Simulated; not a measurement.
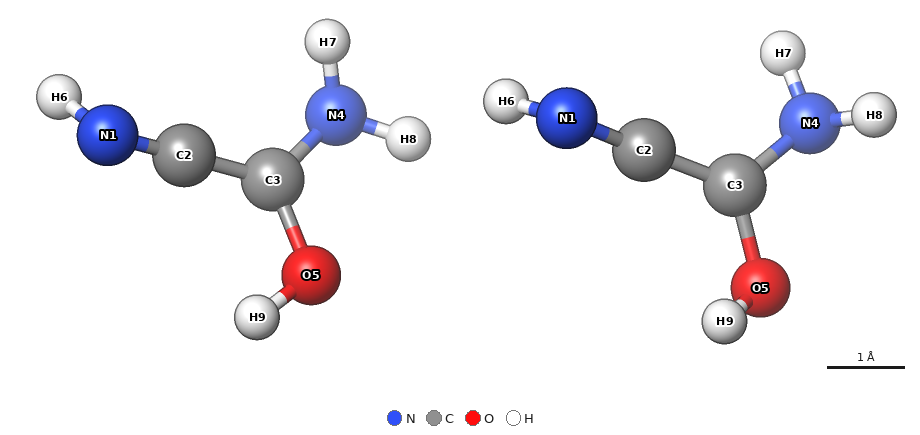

Two geometries of C2H4N2O (coarse preliminary run), drawn at one scale. One is the start of a relaxation, the other its converged end. A ball-and-stick model, seen at a tilt.

These are results of RKS PBE-D4/def2-SVP, not measurements. Settings: force threshold 0.03 eV/Å; at most 200 steps.

Question: Which geometry has the lower energy?

Answer: The right one is the relaxed one. The start comes from a force field. The largest move after the best rigid fit is that of H8, 0.68 Å. By element the largest moves are H 0.68 Å, O 0.35 Å, N 0.25 Å, C 0.09 Å. Some distances before and after: N1–C2 1.127 → 1.253 Å, C3–N4 1.326 → 1.408 Å, O5–H9 1.027 → 0.976 Å, N1–H6 1.090 → 1.043 Å. Bond angles that change, for instance: N1–C2–C3 178.3° → 168.6°, C2–C3–O5 118.8° → 123.9°, H7–N4–H8 114.2° → 110.0°. Among other motions, groups turn about C3–N4 by about 50°, C3–O5 by about 30°. The energy falls by 1.829 eV in 12 accepted moves (15 points after the start). The largest force component goes from 14 to 0.022 eV/Å. The line search rejected the trial steps at points 8, 10, 12 of the run, counted from 0. The run took about 40 core-seconds on a shared host.

Hardware used: 2 threads of Arm Neoverse V2. The machine was shared with other jobs. The program was a development build.
